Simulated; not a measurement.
**4 H2O + 1 SH2 in a periodic box: molecular dynamics**

The plan is to see how the packed molecules move, order and perhaps react. The start is relaxed first. Runs: 120 steps of 0.5 fs under a Langevin thermostat at 350 K; 200 steps of 0.5 fs at constant energy, with velocities drawn for 350 K. The molecules were packed at random to 0.89 g/cm³.

Program: an electronic-structure code. Level of theory: DFT r2SCAN, plane waves, PAW, scalar-relativistic, no spin polarisation. These are calculated values, not measurements.

### 1 The structure to begin with

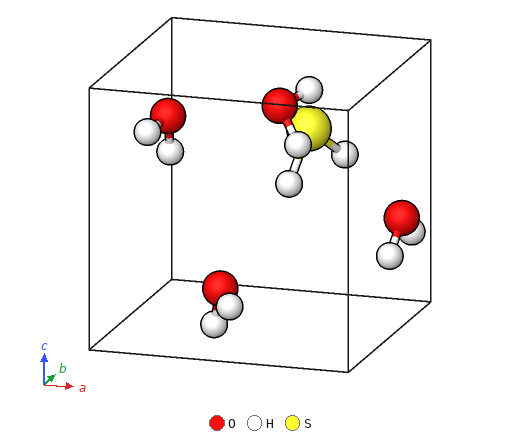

Start, viewed slightly off an axis; oxygen red, hydrogen white, sulfur yellow. Each atom of the cell is drawn once.

Coordinates:

```xyz
15
Lattice="5.8285 0.0000 0.0000 0.0000 5.8285 0.0000 0.0000 0.0000 5.8285" Properties=species:S:1:pos:R:3 pbc="T T T"
O     5.6005    4.0065    2.2002
H     5.5657    4.8191    1.6743
H     5.5560    3.2986    1.5408
O     1.8263    3.0439    0.5660
H     1.5966    3.3330   -0.3294
H     2.3012    2.2110    0.4287
O     3.8053    1.0265    5.3462
H     4.1904    1.9025    5.4957
H     4.3346    0.6580    4.6236
O     1.1817    1.3788    4.8004
H     1.1166    1.7393    3.9038
H     1.0217    0.4307    4.6839
S     3.5455    3.9012    4.0434
H     4.0497    4.8561    3.2508
H     3.3755    3.0412    3.0306
```

### 2 Preparing the start

input.yaml

```yaml
accuracy: low
crystal:
  lattice:
    - [5.828477, 0.0, 0.0]
    - [0.0, 5.828477, 0.0]
    - [0.0, 0.0, 5.828477]
  atoms:
    - { symbol: O, position: [0.9608775, 0.6874061, 0.3774981] }
    - { symbol: H, position: [0.9549094, 0.8268278, 0.2872699] }
    - { symbol: H, position: [0.9532524, 0.5659379, 0.26435] }
    - { symbol: O, position: [0.3133467, 0.5222505, 0.0971068] }
    - { symbol: H, position: [0.2739324, 0.5718406, -0.0565242] }
    - { symbol: H, position: [0.3948237, 0.3793442, 0.0735605] }
    - { symbol: O, position: [0.6528741, 0.1761123, 0.9172622] }
    - { symbol: H, position: [0.7189579, 0.3264125, 0.9429121] }
    - { symbol: H, position: [0.7436886, 0.1128926, 0.7932817] }
    - { symbol: O, position: [0.2027431, 0.236563, 0.8236101] }
    - { symbol: H, position: [0.1915727, 0.2984206, 0.669779] }
    - { symbol: H, position: [0.1752872, 0.0738924, 0.8036203] }
    - { symbol: S, position: [0.6083079, 0.669332, 0.6937304] }
    - { symbol: H, position: [0.6948051, 0.8331652, 0.557748] }
    - { symbol: H, position: [0.5791338, 0.5217837, 0.51997] }
basis:
  ecutwfc: 500.0
kpoints:
  mp_grid: { grid: [1, 1, 1] }
hamiltonian:
  xc: r2scan
scf:
  occupations: { method: fermi_dirac, width: 0.02 }
  lower_state_search: "off"
relax:
  f_tol: 0.3
  max_steps: 15
  adjacent_minimum: "off"
```

Launch:

```sh
dft run input.yaml --threads 1 --pin off --max-ram 3072MiB --backend cpu --events-out ev --progress --plain --runs-dir out
```

Standard output, cut to the lines that bear on the results:

```text
settings of this run that can trade accuracy for cost: accuracy: low. Do not mix this run's numbers with those of runs without the same settings; the input reference describes each key
Warning: RAYON_NUM_THREADS=1 ignored (pool sized by the plan → 1); use --threads N
[...]
Pseudopotentials: kind: paw
Pseudopotential: O, paw, valence charge 6, recommended cutoff 500 eV (meta_gga), O.paw
Pseudopotential: H, paw, valence charge 1, recommended cutoff 500 eV (meta_gga), H.paw
Pseudopotential: S, paw, valence charge 6, recommended cutoff 500 eV (meta_gga), S.paw
Functional definition: r2SCAN
[...]
Crystal: 15 atoms, lattice volume = 198.000 Å³
[...]
k-points: 1
[...]
SCF iter   1: F=-3338.876337 eV  HF=-3339.197978 eV  |F-HF|=3.22e-1  |Δ(HF+E_count)|=         —  Δρ=6.61e-3  dr2=1.08e-1  dr2_τ=6.89e-1  ethr=1.77e-3  ⟨swp⟩=7.0  Hψ=201  notcnv=0  defer=3
[...]
relax step   1: F+E_penalty+E_count = -3338.92420662 eV  Δ(F+E_penalty+E_count) = +0.000e0 eV  max|allowed force component| = 1.350e0 eV/Å  Δτ_max = 0.0000 Å  (6 SCF iters, dr2 threshold 1.00e-4 eV, accepted)
[...]
relax step   3: F+E_penalty+E_count = -3339.81543970 eV  Δ(F+E_penalty+E_count) = -2.712e-1 eV  max|allowed force component| = 1.875e0 eV/Å  Δτ_max = 0.1950 Å  (7 SCF iters, dr2 threshold 1.00e-4 eV, accepted)
[...]
relax step   4: F+E_penalty+E_count = -3340.15604944 eV  Δ(F+E_penalty+E_count) = -3.406e-1 eV  max|allowed force component| = 1.319e0 eV/Å  Δτ_max = 0.1950 Å  (7 SCF iters, dr2 threshold 1.00e-4 eV, accepted)
[...]
```

### 3 More of the same log: start relaxed

The log, continued:

```text
relax step   5: F+E_penalty+E_count = -3340.37677486 eV  Δ(F+E_penalty+E_count) = -2.207e-1 eV  max|allowed force component| = 9.507e-1 eV/Å  Δτ_max = 0.1953 Å  (7 SCF iters, dr2 threshold 1.00e-4 eV, accepted)
automatic band count: iteration 1 solves 24 bands in place of 35: the levels show a gap, and the empty bands left out lie too high to hold charge; the band table lists the bands solved (type scf.n_extra_bands for more)
preconditioner: auto → Resta (q_TF=auto, 2.090 Å⁻¹)  ε∞=2.9  [insulator: Δε(μ)=4.495 eV  Ē_g=10.721 eV  σ=0.020 eV  W_gap=1.00  n_scr=26 (ndim 8)  ℏωp=14.9 eV  f_vac=0.285  D(μ)=0.00/eV (n_scr^D=0)  ε∞_Penn≈2.9]
relax step   6: F+E_penalty+E_count = -3340.51182590 eV  Δ(F+E_penalty+E_count) = -1.351e-1 eV  max|allowed force component| = 9.028e-1 eV/Å  Δτ_max = 0.2000 Å  (7 SCF iters, dr2 threshold 1.00e-4 eV, accepted)
automatic band count: iteration 1 solves 24 bands in place of 35: the levels show a gap, and the empty bands left out lie too high to hold charge; the band table lists the bands solved (type scf.n_extra_bands for more)
preconditioner: auto → Resta (q_TF=auto, 2.090 Å⁻¹)  ε∞=2.9  [insulator: Δε(μ)=4.617 eV  Ē_g=10.746 eV  σ=0.020 eV  W_gap=1.00  n_scr=26 (ndim 8)  ℏωp=14.9 eV  f_vac=0.284  D(μ)=0.00/eV (n_scr^D=0)  ε∞_Penn≈2.9]
relax step   7: F+E_penalty+E_count = -3340.61504799 eV  Δ(F+E_penalty+E_count) = -1.032e-1 eV  max|allowed force component| = 1.032e0 eV/Å  Δτ_max = 0.1949 Å  (6 SCF iters, dr2 threshold 1.00e-4 eV, accepted)
automatic band count: iteration 1 solves 24 bands in place of 35: the levels show a gap, and the empty bands left out lie too high to hold charge; the band table lists the bands solved (type scf.n_extra_bands for more)
preconditioner: auto → Resta (q_TF=auto, 2.090 Å⁻¹)  ε∞=2.9  [insulator: Δε(μ)=4.611 eV  Ē_g=10.763 eV  σ=0.020 eV  W_gap=1.00  n_scr=26 (ndim 8)  ℏωp=14.9 eV  f_vac=0.286  D(μ)=0.00/eV (n_scr^D=0)  ε∞_Penn≈2.9]
relax step   8: F+E_penalty+E_count = -3340.72521493 eV  Δ(F+E_penalty+E_count) = -1.102e-1 eV  max|allowed force component| = 7.827e-1 eV/Å  Δτ_max = 0.2000 Å  (7 SCF iters, dr2 threshold 1.00e-4 eV, accepted)
automatic band count: iteration 1 solves 24 bands in place of 35: the levels show a gap, and the empty bands left out lie too high to hold charge; the band table lists the bands solved (type scf.n_extra_bands for more)
preconditioner: auto → Resta (q_TF=auto, 2.090 Å⁻¹)  ε∞=2.9  [insulator: Δε(μ)=4.721 eV  Ē_g=10.835 eV  σ=0.020 eV  W_gap=1.00  n_scr=26 (ndim 8)  ℏωp=14.9 eV  f_vac=0.290  D(μ)=0.00/eV (n_scr^D=0)  ε∞_Penn≈2.9]
relax step   9: F+E_penalty+E_count = -3340.84894883 eV  Δ(F+E_penalty+E_count) = -1.237e-1 eV  max|allowed force component| = 8.229e-1 eV/Å  Δτ_max = 0.1950 Å  (6 SCF iters, dr2 threshold 1.00e-4 eV, accepted)
automatic band count: iteration 1 solves 24 bands in place of 35: the levels show a gap, and the empty bands left out lie too high to hold charge; the band table lists the bands solved (type scf.n_extra_bands for more)
preconditioner: auto → Resta (q_TF=auto, 2.090 Å⁻¹)  ε∞=2.9  [insulator: Δε(μ)=4.739 eV  Ē_g=10.891 eV  σ=0.020 eV  W_gap=1.00  n_scr=26 (ndim 8)  ℏωp=14.9 eV  f_vac=0.293  D(μ)=0.00/eV (n_scr^D=0)  ε∞_Penn≈2.9]
relax step  10: F+E_penalty+E_count = -3340.94899680 eV  Δ(F+E_penalty+E_count) = -1.000e-1 eV  max|allowed force component| = 1.065e0 eV/Å  Δτ_max = 0.1933 Å  (7 SCF iters, dr2 threshold 1.00e-4 eV, accepted)
automatic band count: iteration 1 solves 24 bands in place of 35: the levels show a gap, and the empty bands left out lie too high to hold charge; the band table lists the bands solved (type scf.n_extra_bands for more)
preconditioner: auto → Resta (q_TF=auto, 2.090 Å⁻¹)  ε∞=2.8  [insulator: Δε(μ)=4.740 eV  Ē_g=11.027 eV  σ=0.020 eV  W_gap=1.00  n_scr=26 (ndim 8)  ℏωp=14.9 eV  f_vac=0.301  D(μ)=0.00/eV (n_scr^D=0)  ε∞_Penn≈2.8]
relax step  11: F+E_penalty+E_count = -3341.03462439 eV  Δ(F+E_penalty+E_count) = -8.563e-2 eV  max|allowed force component| = 5.365e-1 eV/Å  Δτ_max = 0.2000 Å  (6 SCF iters, dr2 threshold 1.00e-4 eV, accepted)
automatic band count: iteration 1 solves 24 bands in place of 35: the levels show a gap, and the empty bands left out lie too high to hold charge; the band table lists the bands solved (type scf.n_extra_bands for more)
preconditioner: auto → Resta (q_TF=auto, 2.090 Å⁻¹)  ε∞=2.9  [insulator: Δε(μ)=4.720 eV  Ē_g=10.970 eV  σ=0.020 eV  W_gap=1.00  n_scr=26 (ndim 8)  ℏωp=14.9 eV  f_vac=0.303  D(μ)=0.00/eV (n_scr^D=0)  ε∞_Penn≈2.9]
relax step  12: F+E_penalty+E_count = -3341.07232133 eV  Δ(F+E_penalty+E_count) = -3.770e-2 eV  max|allowed force component| = 6.239e-1 eV/Å  Δτ_max = 0.1932 Å  (9 SCF iters, accepted)
automatic band count: iteration 1 solves 24 bands in place of 35: the levels show a gap, and the empty bands left out lie too high to hold charge; the band table lists the bands solved (type scf.n_extra_bands for more)
preconditioner: auto → Resta (q_TF=auto, 2.090 Å⁻¹)  ε∞=2.8  [insulator: Δε(μ)=4.727 eV  Ē_g=11.065 eV  σ=0.020 eV  W_gap=1.00  n_scr=26 (ndim 8)  ℏωp=14.9 eV  f_vac=0.308  D(μ)=0.00/eV (n_scr^D=0)  ε∞_Penn≈2.8]
relax step  13: F+E_penalty+E_count = -3341.09813718 eV  Δ(F+E_penalty+E_count) = -2.582e-2 eV  max|allowed force component| = 2.187e-1 eV/Å  Δτ_max = 0.2000 Å  (6 SCF iters, dr2 threshold 9.88e-5 eV, accepted)
automatic band count: iteration 1 solves 24 bands in place of 35: the levels show a gap, and the empty bands left out lie too high to hold charge; the band table lists the bands solved (type scf.n_extra_bands for more)
preconditioner: auto → Resta (q_TF=auto, 2.090 Å⁻¹)  ε∞=2.8  [insulator: Δε(μ)=4.687 eV  Ē_g=11.074 eV  σ=0.020 eV  W_gap=1.00  n_scr=26 (ndim 8)  ℏωp=14.9 eV  f_vac=0.304  D(μ)=0.00/eV (n_scr^D=0)  ε∞_Penn≈2.8]
relax step  14: F+E_penalty+E_count = -3341.09813891 eV  Δ(F+E_penalty+E_count) = -1.724e-6 eV  max|allowed force component| = 2.185e-1 eV/Å  Δτ_max = 0.0000 Å  (4 SCF iters, accepted)
preconditioner: auto → Resta (q_TF=auto, 2.090 Å⁻¹)  ε∞=2.1  [insulator: Δε(μ)=4.687 eV  Ē_g=13.946 eV  σ=0.020 eV  W_gap=1.00  n_scr=26 (ndim 8)  ℏωp=14.9 eV  f_vac=0.304  D(μ)=0.00/eV (n_scr^D=0)  ε∞_Penn≈2.1]
[...]
SCF converged after 2 iterations
Free energy (F): -3341.098139 eV
Harris-Foulkes:  -3341.098139 eV  (|F-HF|=1.01e-8)
Internal energy: -3341.098139 eV  (E = F + TS)
E sigma→0 (E₀):  -3341.098139 eV
Fermi energy:    -0.511758 eV
--- Per-component energies (eV) ---
  E_band       = -410.256913
  E_kinetic    = 947.983736
  E_local      = -2976.683621  (includes V_loc(G=0)·N_el)
  E_nonlocal   = 236.438121
  E_hartree    = 1072.892053
  E_xc         = -470.373263
  E_vxc        = -643.394383  (∫ρ·V_xc dr)
  E_paw        = -1257.717173  (= ΣΔE_a)
  E_vpaw       = -163.579088  (= ΣTr[D̂ρ^β])
  E_aug_tail   = -0.000178  (compensation charges beyond the density's cutoff)
  E_vtau       = 43.194553  (kinetic-family band-sum trace: ∫τ·v_τ [+ j·A + Jᵃ·Aᵃ] dr)
  E_ewald      = -893.400283
  E_core_change = -0.237530  (= ΣΔE_core)
  E_smearing   = -0.000000  (= −TS)
  E_closure    = -0.000000  (closes the sum)
  Σ components = -3341.098139   (vs F -3341.098139, Δ=0.00e0)
--- Forces (eV/Å), atoms counted from 1 ---
  atom   1  O     -0.00024575     0.02448351    -0.00511939
  atom   2  H     -0.00644646    -0.03562419     0.01672388
  atom   3  H     -0.00741756     0.01256093     0.02024901
  atom   4  O      0.07902224     0.03863015    -0.09071443
  atom   5  H     -0.11265260    -0.08802952     0.02160156
  atom   6  H      0.04236833     0.06039891     0.07194467
  atom   7  O      0.03810428     0.02227442    -0.01604567
  atom   8  H     -0.01483702    -0.03326186    -0.02277584
  atom   9  H      0.00553031    -0.00450370     0.00522916
  atom  10  O     -0.01255866    -0.01307209     0.00771683
  atom  11  H     -0.00023471    -0.00375403     0.00550017
  atom  12  H     -0.00121867     0.01801870     0.00226161
  atom  13  S      0.06277350    -0.01631700    -0.14198132
  atom  14  H      0.14642043     0.13066035     0.05550354
  atom  15  H     -0.21844539    -0.11227349     0.06994966
  max |Σ_I F_I| component: 1.91e-4 eV/Å
--- Relaxed structure (14 steps of the walk, 14 accepted, 0 SCFs on fresh bases) ---
  F+E_penalty+E_count = -3341.09813891 eV   max|allowed force component| = 2.185e-1 eV/Å
  atoms:
    - { symbol: O, position: [0.8423329612063452, 0.7125270730507415, 0.25419809115681885] }
    - { symbol: H, position: [0.8333485228090515, 0.8542145130486468, 0.16601494769008504] }
    - { symbol: H, position: [0.9911224346622949, 0.6469898817758507, 0.2186562880225912] }
    - { symbol: O, position: [0.2733268134569665, 0.4614690415206103, 0.15964320084420416] }
    - { symbol: H, position: [0.4114665525927634, 0.5505609655043006, 0.13468609518571742] }
    - { symbol: H, position: [0.256351854246399, 0.3748904823996947, 0.01781070183232772] }
    - { symbol: O, position: [0.7933214475134516, 0.12994386129322935, 0.9937886888586199] }
    - { symbol: H, position: [0.766883654230915, 0.27896705819945516, 1.060536930164512] }
    - { symbol: H, position: [0.9212741251416621, 0.15292662453614356, 0.8888172266204396] }
    - { symbol: O, position: [0.19194474500842096, 0.1966418682935261, 0.725216722700077] }
    - { symbol: H, position: [0.17930996912856118, 0.2579591649803015, 0.5722309690657628] }
    - { symbol: H, position: [0.29330891362521994, 0.06381473020317026, 0.7105390587482419] }
    - { symbol: S, position: [0.5229367421528396, 0.7409790846812776, 0.722147373004633] }
    - { symbol: H, position: [0.6961814042990058, 0.7873314478543414, 0.5762517836568117] }
    - { symbol: H, position: [0.4454023599261033, 0.5929656026587116, 0.5646368224491578] }
settings of this run that can trade accuracy for cost: accuracy: low. Do not mix this run's numbers with those of runs without the same settings; the input reference describes each key
```

Wall time 2.1 min (1 thread of Arm Neoverse V1, shared host); peak memory 0.48 GiB.

Relaxation path:

| step | energy from step 1 (eV/cell) | largest force component (eV/Å) |
| --- | --- | --- |
| 1 | 0.0000 | 1.3497 |
| 2 | -0.6201 | 1.4146 |
| 3 | -0.8912 | 1.8747 |
| 4 | -1.2318 | 1.3189 |
| 5 | -1.4526 | 0.9507 |
| 6 | -1.5876 | 0.9028 |
| 7 | -1.6908 | 1.0321 |
| 8 | -1.8010 | 0.7827 |
| 9 | -1.9247 | 0.8229 |
| 10 | -2.0248 | 1.0650 |
| 11 | -2.1104 | 0.5365 |
| 12 | -2.1481 | 0.6239 |
| 13 | -2.1739 | 0.2187 |
| 14 | -2.1739 | 0.2185 |

Step 1 is the start. Step 14 solves the same geometry again.

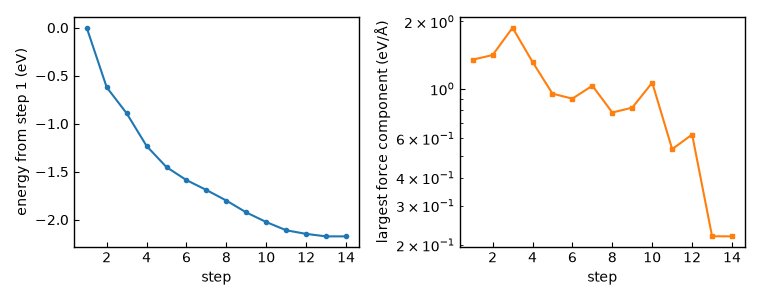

How energy and force went from step to step.

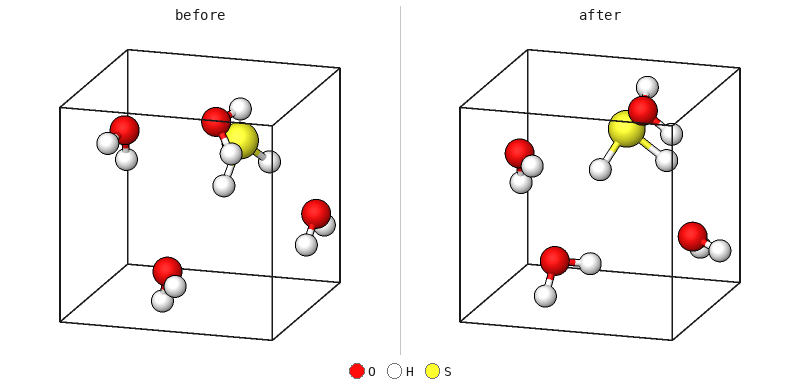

Before and after, at one scale. Each atom of the cell is drawn once.

Largest move: H5, 1.38 Å.

### 4 Run 1

120 steps of 0.5 fs under a Langevin thermostat at 350 K, from the relaxed start.

input.yaml

```yaml
accuracy: low
crystal:
  lattice:
    - [5.828477, 0.0, 0.0]
    - [0.0, 5.828477, 0.0]
    - [0.0, 0.0, 5.828477]
  atoms:
    - { symbol: O, position: [0.84233296, 0.71252707, 0.25419809] }
    - { symbol: H, position: [0.83334852, 0.85421451, 0.16601495] }
    - { symbol: H, position: [0.99112243, 0.64698988, 0.21865629] }
    - { symbol: O, position: [0.27332681, 0.46146904, 0.1596432] }
    - { symbol: H, position: [0.41146655, 0.55056097, 0.1346861] }
    - { symbol: H, position: [0.25635185, 0.37489048, 0.0178107] }
    - { symbol: O, position: [0.79332145, 0.12994386, 0.99378869] }
    - { symbol: H, position: [0.76688365, 0.27896706, 1.06053693] }
    - { symbol: H, position: [0.92127413, 0.15292662, 0.88881723] }
    - { symbol: O, position: [0.19194475, 0.19664187, 0.72521672] }
    - { symbol: H, position: [0.17930997, 0.25795916, 0.57223097] }
    - { symbol: H, position: [0.29330891, 0.06381473, 0.71053906] }
    - { symbol: S, position: [0.52293674, 0.74097908, 0.72214737] }
    - { symbol: H, position: [0.6961814, 0.78733145, 0.57625178] }
    - { symbol: H, position: [0.44540236, 0.5929656, 0.56463682] }
basis:
  ecutwfc: 500.0
kpoints:
  mp_grid: { grid: [1, 1, 1] }
hamiltonian:
  xc: r2scan
scf:
  occupations: { method: fermi_dirac, width: 0.02 }
  lower_state_search: "off"
md:
  timestep: 0.5
  n_steps: 120
  ensemble: nvt_langevin
  temperature: 350.0
  initial_velocities: maxwell_boltzmann
  seed: 588815
  friction: 0.02
```

Launch:

```sh
dft run input.yaml --threads 1 --pin off --max-ram 3072MiB --backend cpu --events-out ev --progress --plain --runs-dir out
```

Standard output, cut to the lines that bear on the results:

```text
Warning: md: disabling space-group detection — thermal motion breaks the input geometry's symmetry, so no spatial operation reduces the k-mesh or symmetrises the density; time reversal is kept, so that k and −k are solved as one point where they differ and the mesh holds both, and exact [...]
settings of this run that can trade accuracy for cost: accuracy: low. Do not mix this run's numbers with those of runs without the same settings; the input reference describes each key
Warning: RAYON_NUM_THREADS=1 ignored (pool sized by the plan → 1); use --threads N
[...]
[... 1 set-up line as earlier in the session ...]
[...]
md step     0: t =     0.00 fs  T =   326.7 K  F+E_penalty+E_count = -3341.09813890 eV  E_kin = 0.633374 eV  (9 SCF iters)
[...]
md step     3: t =     1.50 fs  T =   285.0 K  F+E_penalty+E_count = -3341.01986331 eV  E_kin = 0.552660 eV  (8 SCF iters)
[...]
md step     6: t =     3.00 fs  T =   286.4 K  F+E_penalty+E_count = -3340.98302528 eV  E_kin = 0.555304 eV  (6 SCF iters)
[...]
md step     9: t =     4.50 fs  T =   279.2 K  F+E_penalty+E_count = -3340.98975996 eV  E_kin = 0.541270 eV  (6 SCF iters)
md step    10: t =     5.00 fs  T =   272.7 K  F+E_penalty+E_count = -3340.96729227 eV  E_kin = 0.528679 eV  (8 SCF iters)
md step    11: t =     5.50 fs  T =   252.5 K  F+E_penalty+E_count = -3340.93219348 eV  E_kin = 0.489535 eV  (5 SCF iters)
```

### 5 The output, continued: dynamics from the start

Output, continued, cut to the lines that bear on the results:

```text
md step    12: t =     6.00 fs  T =   261.2 K  F+E_penalty+E_count = -3340.89636305 eV  E_kin = 0.506452 eV  (6 SCF iters)
[...]
md step    27: t =    13.50 fs  T =   280.1 K  F+E_penalty+E_count = -3340.81119571 eV  E_kin = 0.543013 eV  (6 SCF iters)
[...]
md step    42: t =    21.00 fs  T =   257.5 K  F+E_penalty+E_count = -3340.73295089 eV  E_kin = 0.499332 eV  (6 SCF iters)
[...]
  atom   6  H      0.11818218     0.12456788     0.41598442
  atom   7  O     -0.20369045     1.20537278    -0.27996767
  atom   8  H      0.42825966    -0.95053599    -0.28788683
[...]
--- MD trajectory: 120 steps, t = 0.0 → 60.0 fs ---
  final state: T = 233.9 K   F+E_penalty+E_count = -3340.47026524 eV   E_kin = 0.453541 eV
settings of this run that can trade accuracy for cost: accuracy: low. Do not mix this run's numbers with those of runs without the same settings; the input reference describes each key
```

Run time: 16 min. Hardware: 1 thread of Arm Neoverse V1, shared host; peak memory 0.49 GiB.

(Part 1 of 3 ends here.)
